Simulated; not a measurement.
Molecular dynamics, with input and output: BN2H8F (part 1 of 3)

The run: molecular dynamics of BN2H8F. Method and program: RKS PBE-D4/6-31G*.

It belongs to a series of runs on one base structure; here: dynamics from the highest image of the converged band. Figures and captions count atoms from 1; the log counts them from 0 in places.

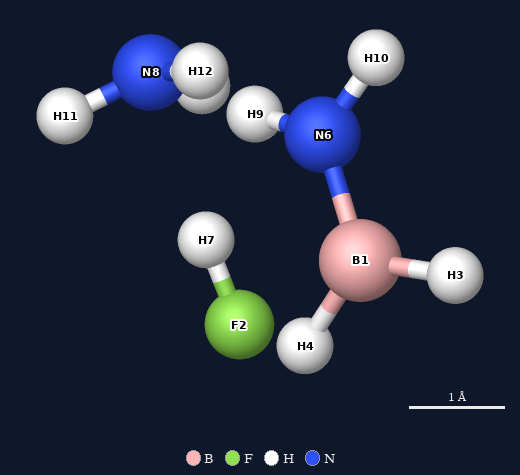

Fig. 1: The input geometry (ball-and-stick view, seen at a tilt; atoms are numbered from 1 in the order of the input).

### Input file
```yaml
crystal:
  periodic: [false, false, false]
  atoms:
    - { symbol: B, position_ang: [-1.53792, -0.718195, -0.18563] }
    - { symbol: F, position_ang: [0.306277, -0.343738, -1.865491] }
    - { symbol: H, position_ang: [-2.184858, 0.076031, -0.818196] }
    - { symbol: H, position_ang: [-1.445315, -1.87917, -0.483991] }
    - { symbol: H, position_ang: [0.915254, 0.514959, 0.561858] }
    - { symbol: "N", position_ang: [-1.019469, -0.304879, 1.068327] }
    - { symbol: H, position_ang: [0.866561, 0.111745, -1.216637] }
    - { symbol: "N", position_ang: [1.783132, 0.914177, 0.193488] }
    - { symbol: H, position_ang: [-0.632242, -0.962011, 1.744912] }
    - { symbol: H, position_ang: [-1.239866, 0.598067, 1.487528] }
    - { symbol: H, position_ang: [2.499345, 0.254037, -0.094223] }
    - { symbol: H, position_ang: [1.689098, 1.738881, -0.391946] }
basis:
  gaussian: { orbitals: "6-31G*" }
hamiltonian:
  xc: pbe
  dispersion: d4
md:
  timestep: 0.5
  n_steps: 200
  ensemble: nve
  temperature: 300.0
  initial_velocities: maxwell_boltzmann
  seed: 6276
```

Run on 2 threads of Arm Neoverse V2, 24 GiB of memory available, shared host.

Command:
```bash
dft run input.yaml --threads 2 --pin off --max-ram 3072MiB --backend cpu --events-out ev --progress --plain --runs-dir out
```

### Log
```
Engine: dft, aarch64-unknown-linux-gnu
Functional definition: PBE
  parameter kappa = 0.804
  parameter beta = 0.06672455060314922
  exchange = pbe_x(kappa = kappa, mu = beta*pi^2/3)
  correlation = pbe_c(beta = beta)
1001 factors; their error is unknown
mean field evaluation 1: about -6483.7894 eV, gradient 8.0e1 eV
mean field evaluation 2: about -6460.4027 eV, gradient 1.3e2 eV
mean field evaluation 4: about -6495.8144 eV, gradient 7.5e0 eV
mean field evaluation 8: about -6495.8981 eV, gradient 1.1e-1 eV
mean field evaluation 16: about -6495.8502 eV, gradient 5.5e-5 eV
mean field -6495.85022023 eV, -238.7180925479 hartree, gradient 5.5e-5 eV, S^2 0.000000; 0 other end points of the search recorded, 0 dependent functions left out
the calculation of the forces begins
reference -6495.85024784 eV, -238.7180935628 hartree; 18, 18 occupied and 58, 58 virtual orbitals, 1001 factors
md step     0: t =     0.00 fs  T =   300.0 K  F+E_penalty+E_count = -6495.98798595 eV  E_kin = 0.387780 eV  conserved = -6495.60020595 eV  (26 SCF iters)
these checks for a lower state are left out or cut short: starts, cluster_reference, orbital_swaps, neighbouring_geometries, increment
1001 factors; their error is unknown
mean field -6495.83523081 eV, -238.7175416972 hartree, gradient 8.5e-6 eV, S^2 0.000000; 0 other end points of the search recorded, 0 dependent functions left out
the calculation of the forces begins
reference -6495.83525836 eV, -238.7175427094 hartree; 18, 18 occupied and 58, 58 virtual orbitals, 1001 factors
md step     1: t =     0.50 fs  T =   288.7 K  F+E_penalty+E_count = -6495.97306881 eV  E_kin = 0.373213 eV  conserved = -6495.59985547 eV  (31 SCF iters, 3 dispersion substeps)
[... from here on the SCF iterations and repeated set-up lines of each step are left out, up to the last step ...]
md step     2: t =     1.00 fs  T =   260.0 K  F+E_penalty+E_count = -6495.93504541 eV  E_kin = 0.336065 eV  conserved = -6495.59898088 eV  (31 SCF iters, 3 dispersion substeps)
md step     3: t =     1.50 fs  T =   224.0 K  F+E_penalty+E_count = -6495.88749606 eV  E_kin = 0.289570 eV  conserved = -6495.59792592 eV  (31 SCF iters, 3 dispersion substeps)
md step     4: t =     2.00 fs  T =   193.1 K  F+E_penalty+E_count = -6495.84677115 eV  E_kin = 0.249641 eV  conserved = -6495.59713052 eV  (30 SCF iters, 3 dispersion substeps)
md step     5: t =     2.50 fs  T =   176.6 K  F+E_penalty+E_count = -6495.82519343 eV  E_kin = 0.228271 eV  conserved = -6495.59692271 eV  (30 SCF iters, 3 dispersion substeps)
md step     6: t =     3.00 fs  T =   176.9 K  F+E_penalty+E_count = -6495.82603294 eV  E_kin = 0.228694 eV  conserved = -6495.59733903 eV  (31 SCF iters, 3 dispersion substeps)
md step     7: t =     3.50 fs  T =   189.4 K  F+E_penalty+E_count = -6495.84289330 eV  E_kin = 0.244765 eV  conserved = -6495.59812794 eV  (31 SCF iters, 3 dispersion substeps)
md step     8: t =     4.00 fs  T =   204.7 K  F+E_penalty+E_count = -6495.86348371 eV  E_kin = 0.264558 eV  conserved = -6495.59892533 eV  (31 SCF iters, 3 dispersion substeps)
md step     9: t =     4.50 fs  T =   213.4 K  F+E_penalty+E_count = -6495.87523752 eV  E_kin = 0.275801 eV  conserved = -6495.59943638 eV  (31 SCF iters, 3 dispersion substeps)
md step    10: t =     5.00 fs  T =   209.3 K  F+E_penalty+E_count = -6495.87002662 eV  E_kin = 0.270519 eV  conserved = -6495.59950801 eV  (30 SCF iters, 3 dispersion substeps)
md step    11: t =     5.50 fs  T =   191.5 K  F+E_penalty+E_count = -6495.84671402 eV  E_kin = 0.247594 eV  conserved = -6495.59912045 eV  (31 SCF iters, 3 dispersion substeps)
md step    12: t =     6.00 fs  T =   164.9 K  F+E_penalty+E_count = -6495.81148478 eV  E_kin = 0.213100 eV  conserved = -6495.59838491 eV  (31 SCF iters, 3 dispersion substeps)
md step    13: t =     6.50 fs  T =   138.0 K  F+E_penalty+E_count = -6495.77597204 eV  E_kin = 0.178414 eV  conserved = -6495.59755758 eV  (31 SCF iters, 3 dispersion substeps)
md step    14: t =     7.00 fs  T =   120.8 K  F+E_penalty+E_count = -6495.75311730 eV  E_kin = 0.156125 eV  conserved = -6495.59699232 eV  (31 SCF iters, 3 dispersion substeps)
md step    15: t =     7.50 fs  T =   119.7 K  F+E_penalty+E_count = -6495.75167372 eV  E_kin = 0.154699 eV  conserved = -6495.59697457 eV  (30 SCF iters, 3 dispersion substeps)
md step    16: t =     8.00 fs  T =   134.9 K  F+E_penalty+E_count = -6495.77189359 eV  E_kin = 0.174362 eV  conserved = -6495.59753206 eV  (31 SCF iters, 3 dispersion substeps)
md step    17: t =     8.50 fs  T =   159.9 K  F+E_penalty+E_count = -6495.80513877 eV  E_kin = 0.206735 eV  conserved = -6495.59840400 eV  (27 SCF iters, 3 dispersion substeps)
md step    18: t =     9.00 fs  T =   184.6 K  F+E_penalty+E_count = -6495.83784521 eV  E_kin = 0.238642 eV  conserved = -6495.59920333 eV  (30 SCF iters, 3 dispersion substeps)
md step    19: t =     9.50 fs  T =   199.5 K  F+E_penalty+E_count = -6495.85747925 eV  E_kin = 0.257860 eV  conserved = -6495.59961889 eV  (31 SCF iters, 3 dispersion substeps)
md step    20: t =    10.00 fs  T =   199.5 K  F+E_penalty+E_count = -6495.85744468 eV  E_kin = 0.257924 eV  conserved = -6495.59952034 eV  (31 SCF iters, 3 dispersion substeps)
md step    21: t =    10.50 fs  T =   185.9 K  F+E_penalty+E_count = -6495.83920729 eV  E_kin = 0.240236 eV  conserved = -6495.59897084 eV  (31 SCF iters, 3 dispersion substeps)
md step    22: t =    11.00 fs  T =   164.9 K  F+E_penalty+E_count = -6495.81132198 eV  E_kin = 0.213124 eV  conserved = -6495.59819843 eV  (31 SCF iters, 3 dispersion substeps)
md step    23: t =    11.50 fs  T =   145.7 K  F+E_penalty+E_count = -6495.78582884 eV  E_kin = 0.188303 eV  conserved = -6495.59752610 eV  (31 SCF iters, 3 dispersion substeps)
md step    24: t =    12.00 fs  T =   136.1 K  F+E_penalty+E_count = -6495.77320856 eV  E_kin = 0.175967 eV  conserved = -6495.59724142 eV  (31 SCF iters, 3 dispersion substeps)
md step    25: t =    12.50 fs  T =   139.6 K  F+E_penalty+E_count = -6495.77793573 eV  E_kin = 0.180479 eV  conserved = -6495.59745662 eV  (31 SCF iters, 3 dispersion substeps)
md step    26: t =    13.00 fs  T =   153.7 K  F+E_penalty+E_count = -6495.79673423 eV  E_kin = 0.198678 eV  conserved = -6495.59805656 eV  (31 SCF iters, 3 dispersion substeps)
md step    27: t =    13.50 fs  T =   171.4 K  F+E_penalty+E_count = -6495.82031866 eV  E_kin = 0.221547 eV  conserved = -6495.59877129 eV  (31 SCF iters, 3 dispersion substeps)
md step    28: t =    14.00 fs  T =   184.3 K  F+E_penalty+E_count = -6495.83756689 eV  E_kin = 0.238260 eV  conserved = -6495.59930683 eV  (31 SCF iters, 3 dispersion substeps)
md step    29: t =    14.50 fs  T =   186.2 K  F+E_penalty+E_count = -6495.84014951 eV  E_kin = 0.240702 eV  conserved = -6495.59944792 eV  (31 SCF iters, 3 dispersion substeps)
md step    30: t =    15.00 fs  T =   175.5 K  F+E_penalty+E_count = -6495.82595960 eV  E_kin = 0.226846 eV  conserved = -6495.59911407 eV  (31 SCF iters, 3 dispersion substeps)
md step    31: t =    15.50 fs  T =   156.2 K  F+E_penalty+E_count = -6495.80035516 eV  E_kin = 0.201956 eV  conserved = -6495.59839892 eV  (31 SCF iters, 3 dispersion substeps)
md step    32: t =    16.00 fs  T =   136.9 K  F+E_penalty+E_count = -6495.77457720 eV  E_kin = 0.176991 eV  conserved = -6495.59758665 eV  (31 SCF iters, 3 dispersion substeps)
md step    33: t =    16.50 fs  T =   127.0 K  F+E_penalty+E_count = -6495.76123710 eV  E_kin = 0.164169 eV  conserved = -6495.59706825 eV  (31 SCF iters, 3 dispersion substeps)
md step    34: t =    17.00 fs  T =   132.4 K  F+E_penalty+E_count = -6495.76831519 eV  E_kin = 0.171188 eV  conserved = -6495.59712683 eV  (31 SCF iters, 3 dispersion substeps)
md step    35: t =    17.50 fs  T =   152.5 K  F+E_penalty+E_count = -6495.79489890 eV  E_kin = 0.197159 eV  conserved = -6495.59773949 eV  (27 SCF iters, 3 dispersion substeps)
md step    36: t =    18.00 fs  T =   180.2 K  F+E_penalty+E_count = -6495.83151462 eV  E_kin = 0.232918 eV  conserved = -6495.59859633 eV  (31 SCF iters, 3 dispersion substeps)
md step    37: t =    18.50 fs  T =   205.4 K  F+E_penalty+E_count = -6495.86477788 eV  E_kin = 0.265458 eV  conserved = -6495.59931974 eV  (32 SCF iters, 3 dispersion substeps)
md step    38: t =    19.00 fs  T =   219.4 K  F+E_penalty+E_count = -6495.88320434 eV  E_kin = 0.283539 eV  conserved = -6495.59966576 eV  (31 SCF iters, 3 dispersion substeps)
md step    39: t =    19.50 fs  T =   217.8 K  F+E_penalty+E_count = -6495.88114913 eV  E_kin = 0.281578 eV  conserved = -6495.59957160 eV  (31 SCF iters, 3 dispersion substeps)
md step    40: t =    20.00 fs  T =   201.8 K  F+E_penalty+E_count = -6495.85996741 eV  E_kin = 0.260862 eV  conserved = -6495.59910545 eV  (31 SCF iters, 3 dispersion substeps)
md step    41: t =    20.50 fs  T =   176.8 K  F+E_penalty+E_count = -6495.82699776 eV  E_kin = 0.228577 eV  conserved = -6495.59842040 eV  (31 SCF iters, 3 dispersion substeps)
md step    42: t =    21.00 fs  T =   151.1 K  F+E_penalty+E_count = -6495.79307738 eV  E_kin = 0.195344 eV  conserved = -6495.59773348 eV  (31 SCF iters, 3 dispersion substeps)
md step    43: t =    21.50 fs  T =   132.9 K  F+E_penalty+E_count = -6495.76903125 eV  E_kin = 0.171745 eV  conserved = -6495.59728668 eV  (31 SCF iters, 3 dispersion substeps)
md step    44: t =    22.00 fs  T =   127.3 K  F+E_penalty+E_count = -6495.76185760 eV  E_kin = 0.164597 eV  conserved = -6495.59726109 eV  (31 SCF iters, 3 dispersion substeps)
md step    45: t =    22.50 fs  T =   134.8 K  F+E_penalty+E_count = -6495.77194651 eV  E_kin = 0.174262 eV  conserved = -6495.59768409 eV  (30 SCF iters, 3 dispersion substeps)
md step    46: t =    23.00 fs  T =   150.3 K  F+E_penalty+E_count = -6495.79271921 eV  E_kin = 0.194325 eV  conserved = -6495.59839467 eV  (31 SCF iters, 3 dispersion substeps)
md step    47: t =    23.50 fs  T =   165.6 K  F+E_penalty+E_count = -6495.81318143 eV  E_kin = 0.214084 eV  conserved = -6495.59909720 eV  (31 SCF iters, 3 dispersion substeps)
md step    48: t =    24.00 fs  T =   172.6 K  F+E_penalty+E_count = -6495.82254188 eV  E_kin = 0.223062 eV  conserved = -6495.59947947 eV  (32 SCF iters, 3 dispersion substeps)
md step    49: t =    24.50 fs  T =   166.9 K  F+E_penalty+E_count = -6495.81504479 eV  E_kin = 0.215696 eV  conserved = -6495.59934891 eV  (31 SCF iters, 3 dispersion substeps)
md step    50: t =    25.00 fs  T =   150.2 K  F+E_penalty+E_count = -6495.79288736 eV  E_kin = 0.194147 eV  conserved = -6495.59874016 eV  (31 SCF iters, 3 dispersion substeps)
md step    51: t =    25.50 fs  T =   129.7 K  F+E_penalty+E_count = -6495.76558076 eV  E_kin = 0.167642 eV  conserved = -6495.59793839 eV  (32 SCF iters, 3 dispersion substeps)
md step    52: t =    26.00 fs  T =   114.6 K  F+E_penalty+E_count = -6495.74551384 eV  E_kin = 0.148162 eV  conserved = -6495.59735202 eV  (32 SCF iters, 3 dispersion substeps)
md step    53: t =    26.50 fs  T =   111.8 K  F+E_penalty+E_count = -6495.74174330 eV  E_kin = 0.144478 eV  conserved = -6495.59726539 eV  (27 SCF iters, 3 dispersion substeps)
md step    54: t =    27.00 fs  T =   122.3 K  F+E_penalty+E_count = -6495.75568742 eV  E_kin = 0.158028 eV  conserved = -6495.59765946 eV  (32 SCF iters, 3 dispersion substeps)
md step    55: t =    27.50 fs  T =   141.6 K  F+E_penalty+E_count = -6495.78132450 eV  E_kin = 0.183055 eV  conserved = -6495.59826974 eV  (31 SCF iters, 3 dispersion substeps)
md step    56: t =    28.00 fs  T =   162.7 K  F+E_penalty+E_count = -6495.80910533 eV  E_kin = 0.210302 eV  conserved = -6495.59880362 eV  (30 SCF iters, 3 dispersion substeps)
md step    57: t =    28.50 fs  T =   179.0 K  F+E_penalty+E_count = -6495.83045841 eV  E_kin = 0.231360 eV  conserved = -6495.59909851 eV  (31 SCF iters, 3 dispersion substeps)
md step    58: t =    29.00 fs  T =   186.7 K  F+E_penalty+E_count = -6495.84047891 eV  E_kin = 0.241350 eV  conserved = -6495.59912903 eV  (31 SCF iters, 3 dispersion substeps)
md step    59: t =    29.50 fs  T =   185.3 K  F+E_penalty+E_count = -6495.83851257 eV  E_kin = 0.239572 eV  conserved = -6495.59894105 eV  (31 SCF iters, 3 dispersion substeps)
md step    60: t =    30.00 fs  T =   177.1 K  F+E_penalty+E_count = -6495.82750495 eV  E_kin = 0.228898 eV  conserved = -6495.59860701 eV  (31 SCF iters, 3 dispersion substeps)
md step    61: t =    30.50 fs  T =   166.0 K  F+E_penalty+E_count = -6495.81279862 eV  E_kin = 0.214576 eV  conserved = -6495.59822255 eV  (31 SCF iters, 3 dispersion substeps)
md step    62: t =    31.00 fs  T =   156.7 K  F+E_penalty+E_count = -6495.80051796 eV  E_kin = 0.202608 eV  conserved = -6495.59791034 eV  (31 SCF iters, 3 dispersion substeps)
md step    63: t =    31.50 fs  T =   153.0 K  F+E_penalty+E_count = -6495.79556484 eV  E_kin = 0.197764 eV  conserved = -6495.59780085 eV  (31 SCF iters, 3 dispersion substeps)
md step    64: t =    32.00 fs  T =   156.0 K  F+E_penalty+E_count = -6495.79957741 eV  E_kin = 0.201596 eV  conserved = -6495.59798111 eV  (31 SCF iters, 3 dispersion substeps)
md step    65: t =    32.50 fs  T =   163.4 K  F+E_penalty+E_count = -6495.80966061 eV  E_kin = 0.211235 eV  conserved = -6495.59842536 eV  (31 SCF iters, 3 dispersion substeps)
md step    66: t =    33.00 fs  T =   170.2 K  F+E_penalty+E_count = -6495.81891235 eV  E_kin = 0.219958 eV  conserved = -6495.59895466 eV  (31 SCF iters, 3 dispersion substeps)
md step    67: t =    33.50 fs  T =   170.2 K  F+E_penalty+E_count = -6495.81926331 eV  E_kin = 0.219976 eV  conserved = -6495.59928747 eV  (31 SCF iters, 3 dispersion substeps)
md step    68: t =    34.00 fs  T =   159.8 K  F+E_penalty+E_count = -6495.80577876 eV  E_kin = 0.206590 eV  conserved = -6495.59918868 eV  (31 SCF iters, 3 dispersion substeps)
md step    69: t =    34.50 fs  T =   140.4 K  F+E_penalty+E_count = -6495.78015829 eV  E_kin = 0.181523 eV  conserved = -6495.59863485 eV  (31 SCF iters, 3 dispersion substeps)
md step    70: t =    35.00 fs  T =   118.4 K  F+E_penalty+E_count = -6495.75097670 eV  E_kin = 0.153099 eV  conserved = -6495.59787748 eV  (31 SCF iters, 3 dispersion substeps)
md step    71: t =    35.50 fs  T =   102.5 K  F+E_penalty+E_count = -6495.72981825 eV  E_kin = 0.132501 eV  conserved = -6495.59731705 eV  (27 SCF iters, 3 dispersion substeps)
md step    72: t =    36.00 fs  T =    99.0 K  F+E_penalty+E_count = -6495.72525048 eV  E_kin = 0.128009 eV  conserved = -6495.59724102 eV  (31 SCF iters, 3 dispersion substeps)
md step    73: t =    36.50 fs  T =   109.0 K  F+E_penalty+E_count = -6495.73849550 eV  E_kin = 0.140860 eV  conserved = -6495.59763585 eV  (31 SCF iters, 3 dispersion substeps)
md step    74: t =    37.00 fs  T =   127.9 K  F+E_penalty+E_count = -6495.76353956 eV  E_kin = 0.165298 eV  conserved = -6495.59824145 eV  (31 SCF iters, 3 dispersion substeps)
md step    75: t =    37.50 fs  T =   148.7 K  F+E_penalty+E_count = -6495.79095462 eV  E_kin = 0.192186 eV  conserved = -6495.59876859 eV  (31 SCF iters, 3 dispersion substeps)
md step    76: t =    38.00 fs  T =   165.0 K  F+E_penalty+E_count = -6495.81232809 eV  E_kin = 0.213269 eV  conserved = -6495.59905893 eV  (31 SCF iters, 3 dispersion substeps)
md step    77: t =    38.50 fs  T =   173.1 K  F+E_penalty+E_count = -6495.82286767 eV  E_kin = 0.223774 eV  conserved = -6495.59909402 eV  (31 SCF iters, 3 dispersion substeps)
md step    78: t =    39.00 fs  T =   172.5 K  F+E_penalty+E_count = -6495.82187881 eV  E_kin = 0.222955 eV  conserved = -6495.59892368 eV  (31 SCF iters, 3 dispersion substeps)
md step    79: t =    39.50 fs  T =   165.1 K  F+E_penalty+E_count = -6495.81207643 eV  E_kin = 0.213466 eV  conserved = -6495.59860997 eV  (31 SCF iters, 3 dispersion substeps)
md step    80: t =    40.00 fs  T =   155.0 K  F+E_penalty+E_count = -6495.79856053 eV  E_kin = 0.200338 eV  conserved = -6495.59822281 eV  (31 SCF iters, 3 dispersion substeps)
md step    81: t =    40.50 fs  T =   146.8 K  F+E_penalty+E_count = -6495.78758627 eV  E_kin = 0.189723 eV  conserved = -6495.59786305 eV  (31 SCF iters, 3 dispersion substeps)
md step    82: t =    41.00 fs  T =   144.8 K  F+E_penalty+E_count = -6495.78486299 eV  E_kin = 0.187193 eV  conserved = -6495.59766971 eV  (31 SCF iters, 3 dispersion substeps)
md step    83: t =    41.50 fs  T =   151.3 K  F+E_penalty+E_count = -6495.79335527 eV  E_kin = 0.195581 eV  conserved = -6495.59777422 eV  (31 SCF iters, 3 dispersion substeps)
md step    84: t =    42.00 fs  T =   164.9 K  F+E_penalty+E_count = -6495.81133272 eV  E_kin = 0.213130 eV  conserved = -6495.59820308 eV  (30 SCF iters, 3 dispersion substeps)
md step    85: t =    42.50 fs  T =   180.5 K  F+E_penalty+E_count = -6495.83209903 eV  E_kin = 0.233296 eV  conserved = -6495.59880286 eV  (31 SCF iters, 3 dispersion substeps)
```

Cost: the PBE-D4/6-31G* dynamics run behind this (12 atoms in its input) needed 3.7 min of wall time on 2 threads of Arm Neoverse V2. The machine was shared, so the time is rough. The program was a development build.
